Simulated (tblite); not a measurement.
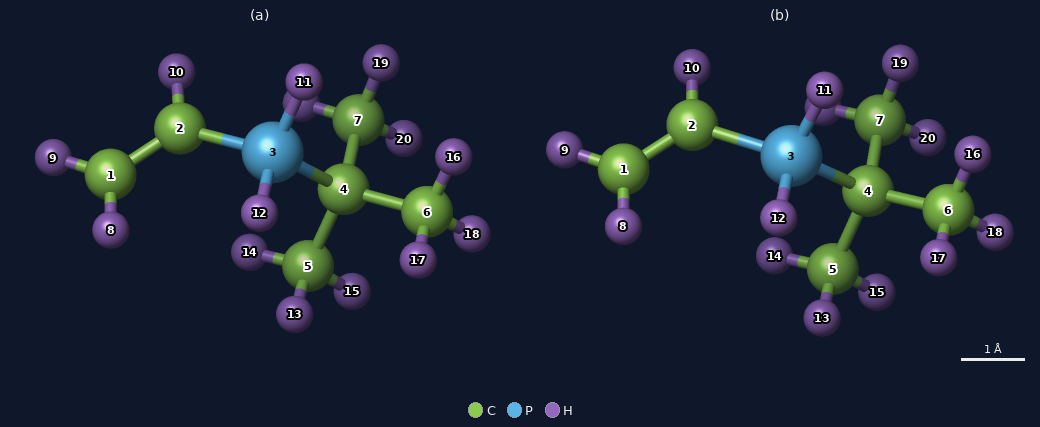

The structure of C$_{6}$H$_{14}$P (charge +1) before (left) and after (right) a relaxation, at one scale.

The picture is a ball-and-stick view, seen at a tilt.

Computed with GFN2-xTB geometry optimisation, gas phase in tblite. 

Question: What changed between the two?

Answer: The largest move after the best rigid fit is that of an H atom, 0.27 Å. Largest moves by element: H 0.27 Å, C 0.17 Å, P 0.14 Å. Near-neighbour distances that change, for instance: C–P 1.731 → 1.787 Å, H–P 1.409 → 1.376 Å, C–C 1.346 → 1.328 Å, C–H 1.102 → 1.084 Å. Among the angles between lasting bonds that change: C–P–C 105.8° → 115.7°, C–C–H 117.8° → 122.2°, P–C–H 119.0° → 115.3°. The energy falls by 0.216 eV in 80 geometry steps.

The GFN2-xTB geometry optimisation behind this (21 atoms in its input) took 0.47 s (wall time) on one thread of Arm Neoverse V2, with a peak memory of 0.24 GiB. The host was shared, so the time is rough.
